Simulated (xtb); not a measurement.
# CH₇AlN (charge −1): energy and gradient calculation

CH₇AlN, charge −1, computed with GFN0-xTB (xtb 6.7.1).

The geometry comes from this level: GFN2-xTB.

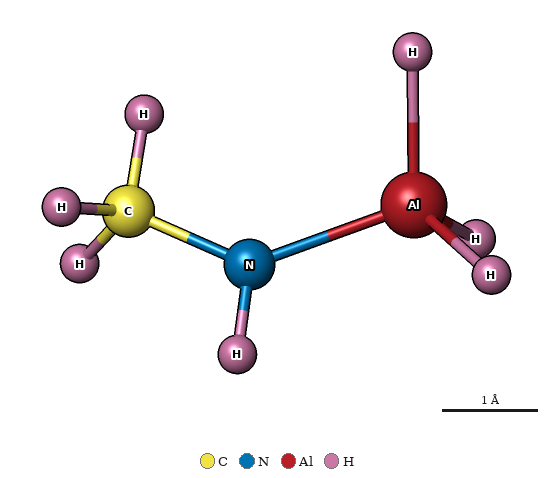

*The input geometry (ball-and-stick view, seen at a tilt). Sticks mark near contacts.*

**The input (start.xyz)**
```
10
start
C     -0.12309000     0.63207000    -1.35015000
N     -0.54515000     0.05929000    -0.10287000
Al     0.36567000    -0.63612000     1.34102000
H     -0.43962000     0.04286000    -2.23304000
H     -0.49704000     1.66255000    -1.50356000
H      0.96645000     0.67130000    -1.35181000
H     -1.56144000     0.03501000    -0.06302000
H      0.64385000    -2.22114000     1.13387000
H     -0.58796000    -0.39084000     2.63438000
H      1.77834000     0.14501000     1.49519000
```

Run on 1 thread of AMD EPYC (Zen 5), 450 GiB of memory available, shared host.

Run as:
```bash
xtb start.xyz --grad --chrg -1 --gfn 0 -P 1 > start.out
```

**Output**
```
* xtb version 6.7.1
   ID    Z sym.   atoms
    1    6 C      1
    2    7 N      2
    3   13 Al     3
    4    1 H      4-10

           -------------------------------------------------
          |                Calculation Setup                |
           -------------------------------------------------

          program call               : xtb start.xyz --grad --chrg -1 --gfn 0 -P 1
          coordinate file            : start.xyz
          omp threads                :                     1

           -------------------------------------------------
          |                 G F N 0 - x T B                 |
           -------------------------------------------------

      * Hamiltonian:
        H0-scaling (s, p, d)           2.000000    2.486800    2.270000
        zeta-weighting                 1.000000
      * Dispersion:
        s8                             2.850000
        a1                             0.800000
        a2                             4.600000
        s9                             0.000000
      * Repulsion:
        kExp                           1.500000
        rExp                           1.000000
      * Coulomb:
        alpha                          0.000000
        third order                    atomic
        anisotropic                    false
      * Polar bond correction:
        rad-shift                      0.053700
        strength                      -0.012900
        en-exp                         3.484700
        en-scale                       0.509700

          ...................................................
          :                      SETUP                      :
          :.................................................:
          :  # basis functions                  32          :
          :  # atomic orbitals                  31          :
          :  # shells                           21          :
          :  # electrons                        20          :
          :  electronic temp.          300.0000000     K    :
          :  accuracy                    1.0000000          :
          :  -> integral cutoff          0.2500000E+02      :
          :  -> integral neglect         0.1000000E-07      :
          ...................................................
  Checking positiv definite overlap ...  done.

         #    Occupation            Energy/Eh            Energy/eV
      -------------------------------------------------------------
         1        2.0000           -0.6935304             -18.8719
       ...           ...                  ...                  ...
         4        2.0000           -0.5406607             -14.7121
         5        2.0000           -0.5304925             -14.4354
         6        2.0000           -0.5178670             -14.0919
         7        2.0000           -0.5103194             -13.8865
         8        2.0000           -0.5075251             -13.8105
         9        2.0000           -0.4796827             -13.0528
        10        2.0000           -0.4263791             -11.6024 (HOMO)
        11                         -0.1913694              -5.2074 (LUMO)
        12                         -0.1699935              -4.6258
        13                         -0.1437522              -3.9117
        14                         -0.1404727              -3.8225
        15                         -0.1240136              -3.3746
       ...                                ...                  ...
        31                          1.5383383              41.8603
      -------------------------------------------------------------
                  HL-Gap            0.2350098 Eh            6.3949 eV
             Fermi-level            0.0000000 Eh            0.0000 eV

 EHT (total)                   0 d,  0 h,  0 min,  0.002 sec
 EHT setup                      ...        0 min,  0.000 sec (  3.209%)
 Coordination number            ...        0 min,  0.000 sec (  1.920%)
 EEQ model density              ...        0 min,  0.000 sec (  3.040%)
 D4 Dispersion                  ...        0 min,  0.000 sec (  6.422%)
 Integral evaluation            ...        0 min,  0.000 sec ( 26.361%)
 Cholesky factorization         ...        0 min,  0.000 sec (  1.214%)
 Zeroth order Hamiltonian       ...        0 min,  0.000 sec ( 13.095%)
 Gradient calculation           ...        0 min,  0.001 sec ( 41.273%)

         :::::::::::::::::::::::::::::::::::::::::::::::::::::
         ::                     SUMMARY                     ::
         :::::::::::::::::::::::::::::::::::::::::::::::::::::
         :: total energy             -11.885301383056 Eh    ::
         :: gradient norm              0.032460198508 Eh/a0 ::
         :: HOMO-LUMO gap              6.394941321751 eV    ::
         ::.................................................::
         :: H0 energy                -10.782267466939 Eh    ::
         :: repulsion energy           0.101343095994 Eh    ::
         :: electrostat energy        -1.189297388532 Eh    ::
         :: -> Gsolv                   0.000000000000 Eh    ::
         ::    -> Gsasa                0.000000000000 Eh    ::
         ::    -> Gshift               0.000000000000 Eh    ::
         :: dispersion energy         -0.002490224675 Eh    ::
         :: short-range corr.         -0.012589398904 Eh    ::
         :: add. restraining           0.000000000000 Eh    ::
         :: total charge              -1.000000000000 e     ::
         :::::::::::::::::::::::::::::::::::::::::::::::::::::

           -------------------------------------------------
          |                Property Printout                |
           -------------------------------------------------

    * Orbital Energies and Occupations

         #    Occupation            Energy/Eh            Energy/eV
      -------------------------------------------------------------
         1        2.0000           -0.6935304             -18.8719
         2        2.0000           -0.6199926             -16.8709
         3        2.0000           -0.5646842             -15.3658
         4        2.0000           -0.5406607             -14.7121
         5        2.0000           -0.5304925             -14.4354
         6        2.0000           -0.5178670             -14.0919
         7        2.0000           -0.5103194             -13.8865
         8        2.0000           -0.5075251             -13.8105
         9        2.0000           -0.4796827             -13.0528
        10        2.0000           -0.4263791             -11.6024 (HOMO)
        11                         -0.1913694              -5.2074 (LUMO)
        12                         -0.1699935              -4.6258
        13                         -0.1437522              -3.9117
        14                         -0.1404727              -3.8225
        15                         -0.1240136              -3.3746
        16                         -0.1086285              -2.9559
        17                         -0.1034694              -2.8155
        18                         -0.0983552              -2.6764
        19                         -0.0926977              -2.5224
        20                         -0.0607089              -1.6520
        21                         -0.0416022              -1.1321
       ...                                ...                  ...
        31                          1.5383383              41.8603
      -------------------------------------------------------------
                  HL-Gap            0.2350098 Eh            6.3949 eV
             Fermi-level            0.0000000 Eh            0.0000 eV

     #   Z          covCN         q      C6AA      α(0)
     1   6 C        3.690     0.153    20.451     6.546
     2   7 N        2.550    -1.002    50.830    10.672
     3  13 Al       3.367     0.325   138.790    22.941
     4   1 H        0.922    -0.085     5.070     3.521
     5   1 H        0.922    -0.085     5.080     3.525
     6   1 H        0.924    -0.041     3.889     3.084
     7   1 H        0.861     0.255     0.862     1.455
     8   1 H        0.857    -0.176     9.192     4.750
     9   1 H        0.856    -0.179     9.410     4.806
    10   1 H        0.857    -0.165     8.565     4.585

 Mol. C6AA /au·bohr⁶  :       1565.350381
 Mol. C8AA /au·bohr⁸  :      52062.442122
 Mol. α(0) /au        :         65.884577

Wiberg/Mayer (AO) data.
largest (>0.10) Wiberg bond orders for each atom

 ---------------------------------------------------------------------------
     #   Z sym  total        # sym  WBO       # sym  WBO       # sym  WBO
 ---------------------------------------------------------------------------
     1   6 C    3.950 --     2 N    1.005     5 H    0.981     4 H    0.980
                             6 H    0.975
     2   7 N    2.781 --     1 C    1.005     7 H    0.961     3 Al   0.772
     3  13 Al   3.437 --     9 H    0.881     8 H    0.880    10 H    0.880
                             2 N    0.772
     4   1 H    0.990 --     1 C    0.980
     5   1 H    0.990 --     1 C    0.981
     6   1 H    0.987 --     1 C    0.975
     7   1 H    0.974 --     2 N    0.961
     8   1 H    0.882 --     3 Al   0.880
     9   1 H    0.880 --     3 Al   0.881
    10   1 H    0.881 --     3 Al   0.880
 ---------------------------------------------------------------------------

Topologies differ in total number of bonds
Writing topology from bond orders to xtbtopo.mol

 dipole moment from electron density (au)
     X       Y       Z
  -1.0237   1.2799  -2.8654  total (Debye):    8.390

           -------------------------------------------------
          | TOTAL ENERGY              -11.885301383056 Eh   |
          | GRADIENT NORM               0.032460198508 Eh/α |
          | HOMO-LUMO GAP               6.394941321751 eV   |
           -------------------------------------------------

------------------------------------------------------------------------
------------------------------------------------------------------------
 total:
 *  cpu-time:     0 d,  0 h,  0 min,  0.010 sec
 * ratio c/w:     1.000 speedup
 SCF:
 *  cpu-time:     0 d,  0 h,  0 min,  0.002 sec
 * ratio c/w:     1.000 speedup
```

**Standard error**
```
normal termination of xtb
```

**Key numbers**

| quantity | value |
| --- | --- |
| outcome | converged |
| electrons treated | 20 |
| total energy | −11.885301 hartree |
| dispersion energy | −0.002490 hartree |
| basis functions | 32 |
| largest force | 0.756 eV/Å |
| HOMO | −11.60 eV |
| LUMO | −5.21 eV |
| peak memory | 0.068 GiB |
